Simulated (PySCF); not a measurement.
# Geometry relaxation, with input and output: C2H2F2

- system: C2H2F2
- method: BP86/def2-SVP, RKS (PySCF 2.14.0)

The geometry comes from this level: GFN2-xTB symmetrised. Figures and captions count atoms from 1; the log counts them from 0 in places.

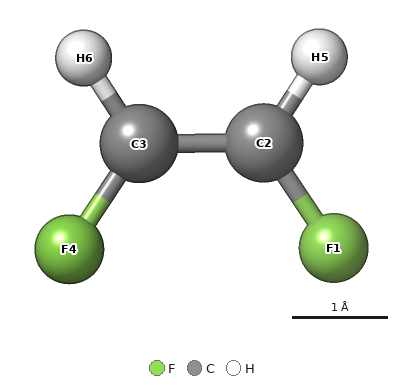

*The input geometry (ball-and-stick view, seen on its broad side; atoms are numbered from 1 in the order of the input).*

## Input (job.py)
```python
from pyscf import gto, dft, symm
from pyscf.hessian import thermo
from pyscf.geomopt.geometric_solver import kernel as optimise

molecule = gto.M(
    atom=[
    ('F', (0.507722, -0.413295, -1.328882)),
    ('C', (0.720691, 0.450587, -0.333638)),
    ('C', (-0.012155, 0.499387, 0.764332)),
    ('F', (-1.047130, -0.309920, 1.000995)),
    ('H', (1.555236, 1.109731, -0.514511)),
    ('H', (0.168952, 1.201984, 1.562586)),
],
    max_memory=1860,
    basis='def2-svp',
    verbose=3,
    charge=0,
)

myscf = dft.RKS(molecule)
myscf.xc = 'bp86'
myscf.grids.level = 4
myscf.conv_tol = 1e-10
converged, mol_eq = optimise(myscf, maxsteps=80)
print('converged:', converged)
print(mol_eq.tostring())

myscf.reset(mol_eq)
molecule = mol_eq
myscf.kernel()
e_tot = myscf.e_tot
print(f'total energy: {e_tot:.8f} hartree')
hess = myscf.Hessian().kernel()
modes = thermo.harmonic_analysis(molecule, hess)
thermo.dump_normal_mode(molecule, modes)
symm.geom.TOLERANCE = 1e-3  # for the symmetry number
th = thermo.thermo(myscf, modes['freq_au'], 298.15, 101325)
thermo.dump_thermo(molecule, th)
```

Command:
```bash
OMP_NUM_THREADS=1 python job.py
```

## The program's output
```
#|     Arguments passed to driver run_optimizer():      |#
customengine              <pyscf.geomopt.geometric_solver.PySCFEngine object>
maxiter                   80
----------------------------------------------------------
Custom engine selected.
Bonds will be generated from interatomic distances less than 1.20 times sum of covalent radii
18 internal coordinates being used (instead of 18 Cartesians)
Internal coordinate system (atoms numbered from 1):
Distance 1-2
Distance 2-3
Distance 2-5
Distance 3-4
Distance 3-6
Angle 1-2-5
Angle 3-2-5
Angle 2-3-6
Angle 4-3-6
Out-of-Plane 2-1-3-5
Out-of-Plane 3-2-4-6
Dihedral 1-2-3-4
Dihedral 1-2-3-6
Dihedral 5-2-3-4
Dihedral 5-2-3-6
Translation-X 1-6
Translation-Y 1-6
Translation-Z 1-6
Rotation-A 1-6
Rotation-B 1-6
Rotation-C 1-6
<class 'geometric.internal.Distance'> : 5
<class 'geometric.internal.Angle'> : 4
<class 'geometric.internal.OutOfPlane'> : 2
<class 'geometric.internal.Dihedral'> : 4
<class 'geometric.internal.TranslationX'> : 1
<class 'geometric.internal.TranslationY'> : 1
<class 'geometric.internal.TranslationZ'> : 1
<class 'geometric.internal.RotationA'> : 1
<class 'geometric.internal.RotationB'> : 1
<class 'geometric.internal.RotationC'> : 1
> ===== Optimization Info: ====
> Job type: Energy minimization
> Maximum number of optimization cycles: 80
> Initial / maximum trust radius (Angstrom): 0.100 / 0.300
> Convergence Criteria:
> Will converge when all 5 criteria are reached:
>  |Delta-E| < 1.00e-06
>  RMS-Grad  < 3.00e-04
>  Max-Grad  < 4.50e-04
>  RMS-Disp  < 1.20e-03
>  Max-Disp  < 1.80e-03
> === End Optimization Info ===

Geometry optimization cycle 1
Cartesian coordinates (Angstrom)
 Atom        New coordinates             dX        dY        dZ
   F   0.507722  -0.413295  -1.328882    0.000000  0.000000  0.000000
   C   0.720691   0.450587  -0.333638    0.000000  0.000000  0.000000
   C  -0.012155   0.499387   0.764332    0.000000  0.000000  0.000000
   F  -1.047130  -0.309920   1.000995    0.000000  0.000000  0.000000
   H   1.555236   1.109731  -0.514511    0.000000  0.000000  0.000000
   H   0.168952   1.201984   1.562586    0.000000  0.000000  0.000000

WARN: Mole.unit (angstrom) is changed to Bohr

converged SCF energy = -276.83567901744
--------------- RKS_Scanner gradients ---------------
         x                y                z
0 F     0.0029349747     0.0062663226     0.0052799379
1 C    -0.0058358212     0.0060876906     0.0173014521
2 C     0.0139445780     0.0047854754    -0.0123706903
3 F     0.0062370817     0.0060247428     0.0003152247
4 H    -0.0121711193    -0.0113587314     0.0000244072
5 H    -0.0051226870    -0.0118282501    -0.0105371756
----------------------------------------------
cycle 1: E = -276.835679017  dE = -276.836  norm(grad) = 0.0380294
Step    0 : Gradient = 1.553e-02/1.925e-02 (rms/max) Energy = -276.8356790174
Hessian Eigenvalues: 2.30000e-02 2.78418e-02 2.78418e-02 ... 5.83457e-01 5.83459e-01 6.16884e-01

Geometry optimization cycle 2
Cartesian coordinates (Angstrom)
 Atom        New coordinates             dX        dY        dZ
   F   0.486745  -0.431250  -1.326890   -0.020977 -0.017955  0.001992
   C   0.727370   0.450567  -0.343426    0.006679 -0.000020 -0.009788
   C  -0.018232   0.500259   0.774041   -0.006077  0.000872  0.009709
   F  -1.053819  -0.328607   0.981864   -0.006689 -0.018687 -0.019131
   H   1.579244   1.127640  -0.521665    0.024008  0.017909 -0.007154
   H   0.172833   1.221308   1.586122    0.003881  0.019324  0.023536
converged SCF energy = -276.837169148191
--------------- RKS_Scanner gradients ---------------
         x                y                z
0 F    -0.0011044285    -0.0007330013     0.0004623459
1 C     0.0005149048     0.0003994402    -0.0001197420
2 C     0.0001099045     0.0004441294     0.0005206251
3 F    -0.0000258535    -0.0008084208    -0.0011739438
4 H     0.0004942547     0.0003271266    -0.0002065607
5 H     0.0000089406     0.0003582897     0.0005219297
----------------------------------------------
cycle 2: E = -276.837169148  dE = -0.00149013  norm(grad) = 0.00239111
Step    1 : Displace = 2.479e-02/3.060e-02 (rms/max) Trust = 1.000e-01 (=) Grad = 9.762e-04/1.426e-03 (rms/max) E (change) = -276.8371691482 (-1.490e-03) Quality = 0.911
Hessian Eigenvalues: 2.30000e-02 2.78418e-02 2.78418e-02 ... 5.83458e-01 5.85561e-01 6.06263e-01

Geometry optimization cycle 3
Cartesian coordinates (Angstrom)
 Atom        New coordinates             dX        dY        dZ
   F   0.520336  -0.421716  -1.360123    0.033591  0.009534 -0.033233
   C   0.719854   0.439773  -0.349345   -0.007516 -0.010794 -0.005920
   C  -0.026849   0.489563   0.769874   -0.008617 -0.010696 -0.004167
   F  -1.071007  -0.315420   1.025484   -0.017188  0.013186  0.043620
   H   1.568448   1.128085  -0.505991   -0.010795  0.000445  0.015674
   H   0.183563   1.220491   1.569803    0.010730 -0.000817 -0.016320
converged SCF energy = -276.837124270302
--------------- RKS_Scanner gradients ---------------
         x                y                z
0 F     0.0014326647    -0.0001327841    -0.0021843421
1 C    -0.0003091444    -0.0002261824     0.0000983929
2 C    -0.0000609983    -0.0003054045    -0.0003722792
3 F    -0.0014993188     0.0000688897     0.0022117361
4 H     0.0009787952     0.0002413608    -0.0010069369
5 H    -0.0005530030     0.0003349614     0.0012715652
----------------------------------------------
cycle 3: E = -276.83712427  dE = 4.48779e-05  norm(grad) = 0.00429454
Step    2 : Displace = 3.124e-02/4.851e-02 (rms/max) Trust = 1.414e-01 (+) Grad = 1.753e-03/2.673e-03 (rms/max) E (change) = -276.8371242703 (+4.488e-05) Quality = -0.312
Hessian Eigenvalues: 2.30000e-02 2.78418e-02 2.78418e-02 ... 5.83458e-01 5.88029e-01 6.34610e-01

Geometry optimization cycle 4
Cartesian coordinates (Angstrom)
 Atom        New coordinates             dX        dY        dZ
   F   0.502178  -0.426505  -1.342200   -0.018158 -0.004789  0.017923
   C   0.723111   0.445165  -0.345986    0.003257  0.005392  0.003359
   C  -0.022103   0.495013   0.771287    0.004746  0.005449  0.001413
   F  -1.061407  -0.322085   1.001929    0.009600 -0.006664 -0.023555
   H   1.571999   1.128352  -0.510674    0.003551  0.000267 -0.004683
   H   0.180845   1.221349   1.574861   -0.002718  0.000858  0.005058
converged SCF energy = -276.83723981954
--------------- RKS_Scanner gradients ---------------
         x                y                z
0 F     0.0000334410    -0.0001841903    -0.0003103460
1 C    -0.0000621423     0.0002159142     0.0004181263
2 C     0.0003800288     0.0002299939    -0.0001886416
3 F    -0.0002734141    -0.0001736134     0.0001345625
4 H     0.0000331032    -0.0000620576    -0.0001382747
5 H    -0.0001230419    -0.0000482474     0.0000951007
----------------------------------------------
cycle 4: E = -276.83723982  dE = -0.000115549  norm(grad) = 0.000873588
Step    3 : Displace = 1.601e-02/2.625e-02 (rms/max) Trust = 1.562e-02 (-) Grad = 3.566e-04/4.826e-04 (rms/max) E (change) = -276.8372398195 (-1.155e-04) Quality = 1.032
Hessian Eigenvalues: 2.30000e-02 2.78418e-02 2.78418e-02 ... 5.80071e-01 5.83463e-01 6.30906e-01

Geometry optimization cycle 5
Cartesian coordinates (Angstrom)
 Atom        New coordinates             dX        dY        dZ
   F   0.501726  -0.426364  -1.341891   -0.000452  0.000140  0.000309
   C   0.723202   0.445315  -0.346230    0.000091  0.000150 -0.000244
   C  -0.022060   0.495011   0.771012    0.000044 -0.000001 -0.000276
   F  -1.061206  -0.321759   1.001741    0.000201  0.000326 -0.000189
   H   1.571942   1.128852  -0.510111   -0.000057  0.000501  0.000563
   H   0.181801   1.221684   1.574014    0.000956  0.000335 -0.000847
converged SCF energy = -276.837240484971
--------------- RKS_Scanner gradients ---------------
         x                y                z
0 F    -0.0000361526    -0.0000819039    -0.0000567312
1 C     0.0000501726     0.0001566909     0.0001683124
2 C     0.0001407454     0.0000280519    -0.0001502393
3 F    -0.0001240489    -0.0000724276     0.0000730391
4 H     0.0000022660    -0.0000208347    -0.0000351910
5 H    -0.0000451227    -0.0000317070     0.0000115362
----------------------------------------------
cycle 5: E = -276.837240485  dE = -6.65431e-07  norm(grad) = 0.000374994
```

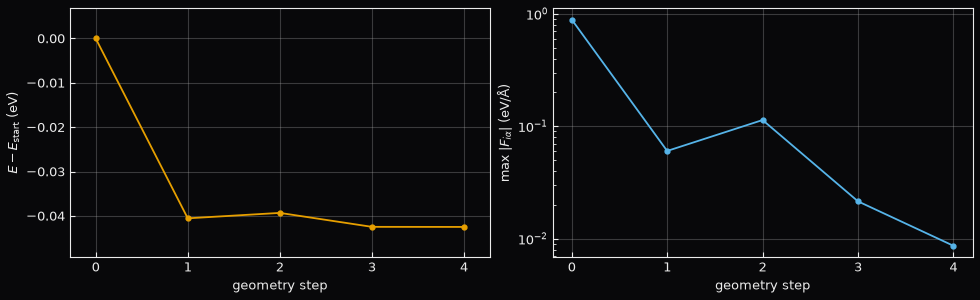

*Progress of the relaxation, step by step (steps are counted from 0).*

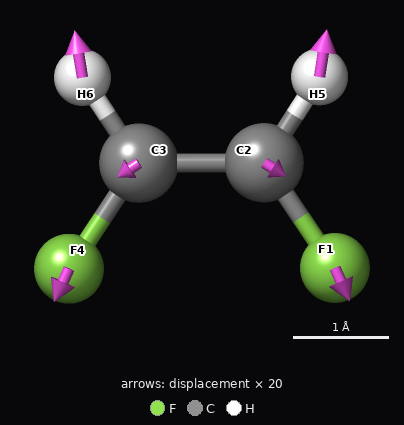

*The starting structure with the displacements as pink arrows, magnified 20 times (ball-and-stick view, seen at a tilt). The two geometries are laid on each other by the best rigid fit.*

The largest moves after the best rigid fit, 0.025 Å, are those of H5 and H6. By element the largest moves are H 0.025 Å, F 0.019 Å, C 0.014 Å. Among the contacts that change: C2–H5 1.079 → 1.102 Å, C2–C3 1.321 → 1.344 Å, C3–F4 1.335 → 1.342 Å. The energy falls by 0.042 eV in 4 geometry steps. The largest force component goes from 0.89 to 0.0087 eV/Å. (Atoms are counted from 1 in the order of the input.)

```
Step    4 : Displace = 6.164e-04/9.669e-04 (rms/max) Trust = 2.209e-02 (+) Grad = 1.531e-04/2.354e-04 (rms/max) E (change) = -276.8372404850 (-6.654e-07) Quality = 1.163
Hessian Eigenvalues: 2.30000e-02 2.78418e-02 2.78418e-02 ... 5.80071e-01 5.83463e-01 6.30906e-01
Converged! =D

converged: True
F           0.50172598       -0.42636409       -1.34189102
C           0.72320153        0.44531482       -0.34622986
C          -0.02205970        0.49501142        0.77101166
F          -1.06120603       -0.32175873        1.00174051
H           1.57194214        1.12885237       -0.51011102
H           0.18180089        1.22168397        1.57401436
converged SCF energy = -276.837240484967
total energy: -276.83724048 hartree
Mode                                 0                   1                   2
Irrep
Freq [cm^-1]                      222.5662            493.3087            744.5290
Reduced mass [au]                  14.2002              4.2241              1.2969
Force const [Dyne/A]                0.4144              0.6057              0.4236
Char temp [K]                     320.2232            709.7614           1071.2115
Normal mode                   x     y     z       x     y     z       x     y     z
       0   F                -0.10 -0.02  0.11   -0.04  0.04 -0.03   -0.02  0.02 -0.01
       1   C                 0.03  0.05  0.02    0.10 -0.11  0.07    0.06 -0.06  0.04
       2   C                 0.03  0.04  0.02   -0.10  0.11 -0.07    0.06 -0.06  0.04
       3   F                 0.06 -0.03 -0.14    0.04 -0.04  0.03   -0.02  0.02 -0.01
       4   H                 0.05 -0.00 -0.07    0.18 -0.19  0.13   -0.38  0.40 -0.27
       5   H                -0.05  0.00  0.07   -0.18  0.19 -0.13   -0.38  0.40 -0.27
Mode                                 3                   4                   5
Irrep
Freq [cm^-1]                      755.9472            810.4442           1003.9034
Reduced mass [au]                   7.9204              1.2475              3.7712
Force const [Dyne/A]                2.6667              0.4828              2.2393
Char temp [K]                    1087.6397           1166.0487           1444.3935
Normal mode                   x     y     z       x     y     z       x     y     z
       0   F                -0.03  0.03  0.08    0.00 -0.00  0.00   -0.01 -0.06 -0.07
       1   C                 0.13  0.08 -0.06    0.06 -0.06  0.04    0.10  0.09 -0.01
       2   C                 0.01 -0.09 -0.14   -0.06  0.06 -0.04    0.04  0.09  0.09
       3   F                -0.06 -0.02  0.06   -0.00  0.00 -0.00   -0.08 -0.05  0.02
       4   H                 0.13  0.08 -0.07   -0.38  0.41 -0.27    0.16 -0.04 -0.28
       5   H                 0.01 -0.09 -0.14    0.38 -0.41  0.27   -0.20 -0.01  0.26
Mode                                 6                   7                   8
Irrep
Freq [cm^-1]                     1134.6357           1248.4170           1352.8120
Reduced mass [au]                   2.7760              1.2807              1.5886
Force const [Dyne/A]                2.1056              1.1761              1.7129
Char temp [K]                    1632.4882           1796.1942           1946.3952
Normal mode                   x     y     z       x     y     z       x     y     z
       0   F                -0.03 -0.07 -0.06   -0.02 -0.04 -0.03   -0.00  0.01  0.03
       1   C                 0.05  0.09  0.07    0.02  0.05  0.03   -0.01 -0.08 -0.10
       2   C                -0.08 -0.09 -0.02    0.04  0.04  0.01    0.10  0.07 -0.03
       3   F                 0.07  0.06  0.00   -0.04 -0.04 -0.01   -0.02 -0.01  0.01
       4   H                -0.00  0.22  0.33   -0.07  0.30  0.54   -0.12  0.21  0.49
       5   H                -0.31 -0.20  0.14    0.48  0.26 -0.29   -0.41 -0.18  0.31
Mode                                 9                  10                  11
Irrep
Freq [cm^-1]                     1724.1582           3118.4267           3139.5065
Reduced mass [au]                   7.1610              1.0865              1.1035
Force const [Dyne/A]               12.5423              6.2253              6.4086
Char temp [K]                    2480.6798           4486.7217           4517.0508
Normal mode                   x     y     z       x     y     z       x     y     z
       0   F                -0.00  0.01  0.02    0.00 -0.00 -0.00    0.00  0.00  0.00
       1   C                 0.08 -0.04 -0.17   -0.04 -0.03  0.01   -0.05 -0.03  0.02
       2   C                -0.13 -0.02  0.14    0.01  0.04  0.04   -0.00 -0.04 -0.05
       3   F                 0.02  0.01 -0.01    0.00  0.00 -0.00    0.00  0.00  0.00
       4   H                 0.06  0.13  0.11    0.52  0.42 -0.10    0.52  0.41 -0.11
       5   H                 0.13  0.12  0.00   -0.12 -0.44 -0.49    0.11  0.44  0.50
temperature 298.1500 [K]
pressure 101325.00 [Pa]
Rotational constants [GHz] 21.38598 5.64684 4.46728
Symmetry number 2
Zero-point energy (ZPE) 0.03588 [Eh]   94197.874 [J/mol]
                           tot       elec      trans        rot        vib
Entropy [J/mol/K]       269.606      0.000    160.621     94.248     14.738
Cv [J/mol/K]             50.615      0.000     12.472     12.472     25.671
Cp [J/mol/K]             58.929      0.000     20.786     12.472     25.671
Internal energy [J/mol]                      3718.434   3718.434  97090.185
Internal energy [Eh]   -276.79743  -276.83724
Enthalpy [J/mol]                             6197.391   3718.434  97090.185
Enthalpy [Eh]          -276.79648
Gibbs free energy [J/mol]                  -41691.732 -24381.463  92696.139
Gibbs free energy [Eh] -276.82710
```

## Trajectory as extended XYZ (Å, eV, eV/Å), 5 frames, from step=0 to step=4
```
6
Properties=species:S:1:pos:R:3:forces:R:3 step=0 energy=-7533.08259
F     0.5077   -0.4133   -1.3289   -0.1509  -0.3222  -0.2715
C     0.7207    0.4506   -0.3336    0.3001  -0.3130  -0.8897
C    -0.0122    0.4994    0.7643   -0.7171  -0.2461   0.6361
F    -1.0471   -0.3099    1.0010   -0.3207  -0.3098  -0.0162
H     1.5552    1.1097   -0.5145    0.6259   0.5841  -0.0013
H     0.1690    1.2020    1.5626    0.2634   0.6082   0.5418
6
Properties=species:S:1:pos:R:3:forces:R:3 step=1 energy=-7533.12314
F     0.4867   -0.4313   -1.3269    0.0568   0.0377  -0.0238
C     0.7274    0.4506   -0.3434   -0.0265  -0.0205   0.0062
C    -0.0182    0.5003    0.7740   -0.0057  -0.0228  -0.0268
F    -1.0538   -0.3286    0.9819    0.0013   0.0416   0.0604
H     1.5792    1.1276   -0.5217   -0.0254  -0.0168   0.0106
H     0.1728    1.2213    1.5861   -0.0005  -0.0184  -0.0268
6
Properties=species:S:1:pos:R:3:forces:R:3 step=2 energy=-7533.12192
F     0.5203   -0.4217   -1.3601   -0.0737   0.0068   0.1123
C     0.7199    0.4398   -0.3493    0.0159   0.0116  -0.0051
C    -0.0268    0.4896    0.7699    0.0031   0.0157   0.0191
F    -1.0710   -0.3154    1.0255    0.0771  -0.0035  -0.1137
H     1.5684    1.1281   -0.5060   -0.0503  -0.0124   0.0518
H     0.1836    1.2205    1.5698    0.0284  -0.0172  -0.0654
6
Properties=species:S:1:pos:R:3:forces:R:3 step=3 energy=-7533.12506
F     0.5022   -0.4265   -1.3422   -0.0017   0.0095   0.0160
C     0.7231    0.4452   -0.3460    0.0032  -0.0111  -0.0215
C    -0.0221    0.4950    0.7713   -0.0195  -0.0118   0.0097
F    -1.0614   -0.3221    1.0019    0.0141   0.0089  -0.0069
H     1.5720    1.1284   -0.5107   -0.0017   0.0032   0.0071
H     0.1808    1.2213    1.5749    0.0063   0.0025  -0.0049
6
Properties=species:S:1:pos:R:3:forces:R:3 step=4 energy=-7533.12508
F     0.5017   -0.4264   -1.3419    0.0019   0.0042   0.0029
C     0.7232    0.4453   -0.3462   -0.0026  -0.0081  -0.0087
C    -0.0221    0.4950    0.7710   -0.0072  -0.0014   0.0077
F    -1.0612   -0.3218    1.0017    0.0064   0.0037  -0.0038
H     1.5719    1.1289   -0.5101   -0.0001   0.0011   0.0018
H     0.1818    1.2217    1.5740    0.0023   0.0016  -0.0006
```

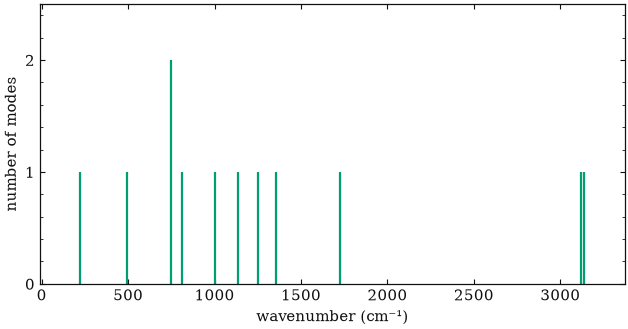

*Harmonic vibrational wavenumbers from the force constants; neighbouring modes closer than 13 cm⁻¹ are counted in one stick.*

12 modes from 223 to 3140 cm⁻¹, none imaginary.

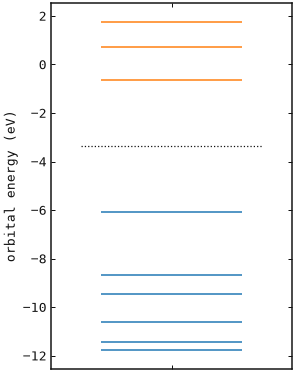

*Orbital energies near the frontier; the dotted line parts filled from empty levels, and levels within 0.02 eV of each other stand side by side.*

Highest filled −6.09 eV, lowest empty −0.64 eV, 5.45 eV apart.

## Summary

```csv
quantity,value
outcome,converged
total energy,−276.837240 hartree
basis functions,66
HOMO,−6.09 eV
LUMO,−0.64 eV
zero-point energy,0.035878 hartree
dipole moment,2.01 D
"wavenumbers, lowest and highest",223 and 3140 cm⁻¹
hardware,"1 thread of Intel Xeon (Granite Rapids), 16 GiB of memory available, shared host"
wall time,71 s
peak memory,0.96 GiB
```
